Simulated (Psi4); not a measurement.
Single-point calculation of CH₄AlClO

- system: CH₄AlClO
- method: MP2/cc-pVDZ, RHF (Psi4 1.11)

The geometry comes from this level: PBE0-D4/def2-TZVP.

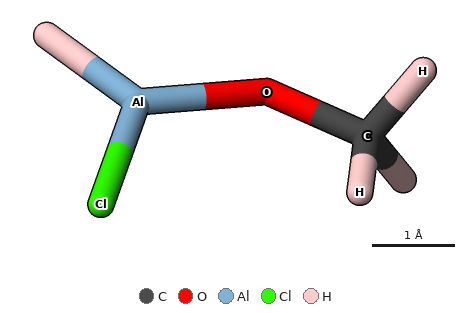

The structure as given in the input (stick view, seen at a tilt). Sticks mark near contacts. Bond lengths as drawn: Al–Cl 2.10 Å, Al–H 1.56 Å, Al–O 1.67 Å, C–H 1.09 to 1.10 Å and C–O 1.40 Å.

**Input (input.inp)**
```
memory 1600 MB

molecule {
  0 1
  C      0.132200     1.250600     0.263000
  O      0.645300     0.052000    -0.246000
  Al     0.103400    -1.519700    -0.426600
  Cl    -1.829000    -2.007800     0.224400
  H      0.118400     2.012400    -0.522500
  H     -0.886500     1.136200     0.650000
  H      0.770200     1.612600     1.075000
  H      1.038000    -2.593300    -1.072900
  units angstrom
  symmetry c1
}

set basis cc-pVDZ
set puream true
set scf_type df
set num_frozen_docc 12
set df_basis_scf def2-universal-jfit

energy_value = energy("mp2")
```

Machine: 1 thread of Intel Xeon (Granite Rapids), 12 GiB of memory available, shared host.

Launched with:
```bash
psi4 input.inp input.out -n 1
```

**Output**
```
Psi4 1.11 release

   => Loading Basis Set <=

    Name: CC-PVDZ
    Role: ORBITAL
    Keyword: BASIS

         ---------------------------------------------------------
                                   SCF
                              RHF Reference
                        1 Threads,   1525 MiB Core
         ---------------------------------------------------------

  ==> Geometry <==

    Molecular point group: c1
    Full point group: C1

    Geometry (in Angstrom), charge = 0, multiplicity = 1:

       Center              X                  Y                   Z               Mass
    ------------   -----------------  -----------------  -----------------  -----------------
         C            0.645221115826     2.242235164081     0.308877892942    12.000000000000
         O            1.158321115826     1.043635164081    -0.200122107058    15.994914619570
         AL           0.616421115826    -0.528064835919    -0.380722107058    26.981538530000
         CL          -1.315978884174    -1.016164835919     0.270277892942    34.968852682000
         H            0.631421115826     3.004035164081    -0.476622107058     1.007825032230
         H           -0.373478884174     2.127835164081     0.695877892942     1.007825032230
         H            1.283221115826     2.604235164081     1.120877892942     1.007825032230
         H            1.551021115826    -1.601664835919    -1.027022107058     1.007825032230

  Running in c1 symmetry.

  Rotational constants: A =      0.30895  B =      0.08236  C =      0.06583 [cm^-1]
  Rotational constants: A =   9262.11632  B =   2469.22418  C =   1973.56601 [MHz]
  Nuclear repulsion =  196.040773346777712

  Charge       = 0
  Multiplicity = 1
  Electrons    = 48
  Nalpha       = 24
  Nbeta        = 24

  ==> Algorithm <==

  SCF Algorithm Type is DF.
  DIIS enabled.
  MOM disabled.
  Fractional occupation disabled.
  Guess Type is SAD.
  Energy threshold   = 1.00e-08
  Density threshold  = 1.00e-08
  Integral threshold = 1.00e-12

  ==> Primary Basis <==

  Basis Set: CC-PVDZ
    Blend: CC-PVDZ
    Number of shells: 40
    Number of basis functions: 84
    Number of Cartesian functions: 88
    Spherical Harmonics?: true
    Max angular momentum: 2

   => Loading Basis Set <=

    Name: DEF2-UNIVERSAL-JFIT
    Role: JKFIT
    Keyword: DF_BASIS_SCF

  ==> Integral Setup <==

  DFHelper Memory: AOs need 0.015 GiB; user supplied 1.118 GiB.
  SCF_SUBTYPE=INCORE selected. In-core MEM_DF algorithm will be used.
  Using in-core AOs.

  ==> MemDFJK: Density-Fitted J/K Matrices <==

    J tasked:                   Yes
    K tasked:                   Yes
    wK tasked:                   No
    Memory [MiB]:              1144
    Algorithm:                 Core
    Schwarz Cutoff:           1E-12
    Mask sparsity (%):       0.1701
    Fitting Condition:        1E-10

   => Auxiliary Basis Set <=

  Basis Set: DEF2-UNIVERSAL-JFIT
    Blend: DEF2-UNIVERSAL-JFIT
    Number of shells: 84
    Number of basis functions: 244
    Number of Cartesian functions: 296
    Spherical Harmonics?: true
    Max angular momentum: 4

  Minimum eigenvalue in the overlap matrix is 1.5507752185E-02.
  Reciprocal condition number of the overlap matrix is 3.1099708176E-03.
    Using symmetric orthogonalization.

  ==> Pre-Iterations <==

  SCF Guess: Superposition of Atomic Densities via on-the-fly atomic UHF (no occupation information).

   -------------------------
    Irrep   Nso     Nmo
   -------------------------
     A         84      84
   -------------------------
    Total      84      84
   -------------------------

  ==> Iterations <==

                           Total Energy        Delta E     RMS |[F,P]|

   @DF-RHF iter SAD:  -812.54128173953916   -8.12541e+02   0.00000e+00
   @DF-RHF iter   1:  -813.39672401275607   -8.55442e-01   5.15992e-03 ADIIS/DIIS
   @DF-RHF iter   2:  -813.45585768015644   -5.91337e-02   3.42414e-03 ADIIS/DIIS
   @DF-RHF iter   3:  -813.48637883028175   -3.05212e-02   4.27389e-04 ADIIS/DIIS
   @DF-RHF iter   4:  -813.48725873454259   -8.79904e-04   1.01897e-04 ADIIS/DIIS
   @DF-RHF iter   5:  -813.48731263739467   -5.39029e-05   2.12490e-05 DIIS
   @DF-RHF iter   6:  -813.48731554443191   -2.90704e-06   4.92300e-06 DIIS
   @DF-RHF iter   7:  -813.48731577347598   -2.29044e-07   1.35396e-06 DIIS
   @DF-RHF iter   8:  -813.48731579069477   -1.72188e-08   4.20875e-07 DIIS
   @DF-RHF iter   9:  -813.48731579240848   -1.71372e-09   7.61683e-08 DIIS
   @DF-RHF iter  10:  -813.48731579246578   -5.72982e-11   1.79783e-08 DIIS
   @DF-RHF iter  11:  -813.48731579246726   -1.47793e-12   5.46887e-09 DIIS
  Energy and wave function converged.

  ==> Post-Iterations <==

    Orbital Energies [Eh]
    ---------------------

    Doubly Occupied:

       1A   -104.680220     2A    -58.516130     3A    -20.545348
       4A    -11.283968     5A    -10.242175     6A     -7.654666
       7A     -7.634575     8A     -7.632178     9A     -4.877662
      10A     -3.019144    11A     -3.007465    12A     -2.998665
      13A     -1.336591    14A     -1.076407    15A     -0.921441
      16A     -0.661617    17A     -0.621593    18A     -0.617436
      19A     -0.551721    20A     -0.484922    21A     -0.470066
      22A     -0.456471    23A     -0.451312    24A     -0.447746

    Virtual:

      25A      0.075385    26A      0.119567    27A      0.156763
      28A      0.193863    29A      0.219054    30A      0.266073
      31A      0.275398    32A      0.314799    33A      0.344584
      34A      0.368435    35A      0.389670    36A      0.397680
      37A      0.417268    38A      0.479635    39A      0.493590
      40A      0.499221    41A      0.647655    42A      0.663411
      43A      0.720315    44A      0.813553    45A      0.820672
      46A      0.839793    47A      0.865823    48A      0.878801
      49A      0.904385    50A      0.933911    51A      0.985538
      52A      0.988352    53A      1.005916    54A      1.054213
      55A      1.102249    56A      1.133313    57A      1.165681
      58A      1.220499    59A      1.315403    60A      1.485086
      61A      1.514982    62A      1.523415    63A      1.676158
      64A      1.685380    65A      1.690172    66A      1.825927
      67A      1.876125    68A      1.884259    69A      1.931131
      70A      1.953890    71A      2.072307    72A      2.091619
      73A      2.241560    74A      2.351014    75A      2.353087
      76A      2.414213    77A      2.727403    78A      2.750283
      79A      2.790075    80A      3.083339    81A      3.109896
      82A      3.360819    83A      3.418021    84A      3.589073

    Final Occupation by Irrep:
              A
    DOCC [    24 ]
    NA   [    24 ]
    NB   [    24 ]

  @DF-RHF Final Energy:  -813.48731579246726

   => Energetics <=

    Nuclear Repulsion Energy =            196.0407733467777120
    One-Electron Energy =               -1518.6771392203911546
    Two-Electron Energy =                 509.1490500811461288
    Total Energy =                       -813.4873157924672569

Computation Completed

Properties will be evaluated at   0.000000,   0.000000,   0.000000 [a0]

Properties computed using the SCF density matrix

 Multipole Moments:

 ------------------------------------------------------------------------------------
     Multipole            Electronic (a.u.)      Nuclear  (a.u.)        Total (a.u.)
 ------------------------------------------------------------------------------------

 L = 1.  Multiply by 2.5417464519 to convert [e a0] to [Debye]
 Dipole X            :         -3.3643234            3.5374040            0.1730805
 Dipole Y            :         -6.8193658            7.1758341            0.3564683
 Dipole Z            :         -0.3774036            0.3982387            0.0208352
 Magnitude           :                                                    0.3968131

 ------------------------------------------------------------------------------------

	total time  =          1 seconds =       0.02 minutes

  //>>>>>>>>>>>>>>>>>>>>>>>>>>>>>>>>>>>//
  //               DFMP2               //
  //<<<<<<<<<<<<<<<<<<<<<<<<<<<<<<<<<<<//

   => Loading Basis Set <=

    Name: (CC-PVDZ AUX)
    Role: RIFIT
    Keyword: DF_BASIS_MP2

	 --------------------------------------------------------
	                          DF-MP2
	      2nd-Order Density-Fitted Moller-Plesset Theory
	              RMP2 Wavefunction,   1 Threads

	 --------------------------------------------------------

   => Auxiliary Basis Set <=

  Basis Set: (CC-PVDZ AUX)
    Blend: CC-PVDZ-RI
    Number of shells: 108
    Number of basis functions: 320
    Number of Cartesian functions: 372
    Spherical Harmonics?: true
    Max angular momentum: 3

	 --------------------------------------------------------
	                 NBF =    84, NAUX =   320
	 --------------------------------------------------------
	   CLASS    FOCC     OCC    AOCC    AVIR     VIR    FVIR
	   PAIRS      12      24      12      60      60       0
	 --------------------------------------------------------

	-----------------------------------------------------------
	 ==================> DF-MP2 Energies <====================
	-----------------------------------------------------------
	 Reference Energy          =    -813.4873157924672569 [Eh]
	 Singles Energy            =      -0.0000000000000000 [Eh]
	 Same-Spin Energy          =      -0.1279928360386682 [Eh]
	 Opposite-Spin Energy      =      -0.3936044654653648 [Eh]
	 Correlation Energy        =      -0.5215973015040329 [Eh]
	 Total Energy              =    -814.0089130939712732 [Eh]
	-----------------------------------------------------------
	 ================> DF-SCS-MP2 Energies <==================
	-----------------------------------------------------------
	 SCS Same-Spin Scale       =       0.3333333333333333 [-]
	 SCS Opposite-Spin Scale   =       1.2000000000000000 [-]
	 SCS Same-Spin Energy      =      -0.0426642786795561 [Eh]
	 SCS Opposite-Spin Energy  =      -0.4723253585584377 [Eh]
	 SCS Correlation Energy    =      -0.5149896372379937 [Eh]
	 SCS Total Energy          =    -814.0023054297053022 [Eh]
	-----------------------------------------------------------

	total time  =          0 seconds =       0.00 minutes

    Psi4 run time: 0:00:01.13
```

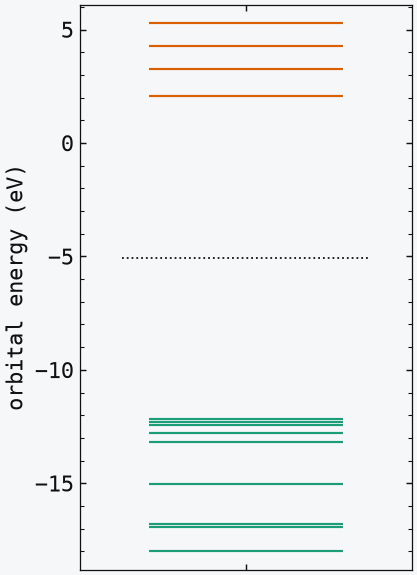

Orbital energies near the frontier (SCF reference); the dotted line parts filled from empty levels, and levels within 0.02 eV of each other stand side by side. Highest filled −12.18 eV, lowest empty 2.05 eV, 14.23 eV apart.

**Key numbers**

```tsv
quantity	value
outcome	converged
total energy	−814.008913 hartree
SCF energy	−813.487316 hartree
MP2 energy	−814.008913 hartree
correlation energy	−0.521597 hartree
basis functions	84
HOMO of the SCF reference	−12.18 eV
LUMO of the SCF reference	2.05 eV
wall time	2.1 s
peak memory	0.27 GiB
```

**Remarks**

These settings are looser than, or depart from, a standard set-up, so the numbers are not reference values for this system. Further notes kept with the run: Coulomb fitting set used for exchange.
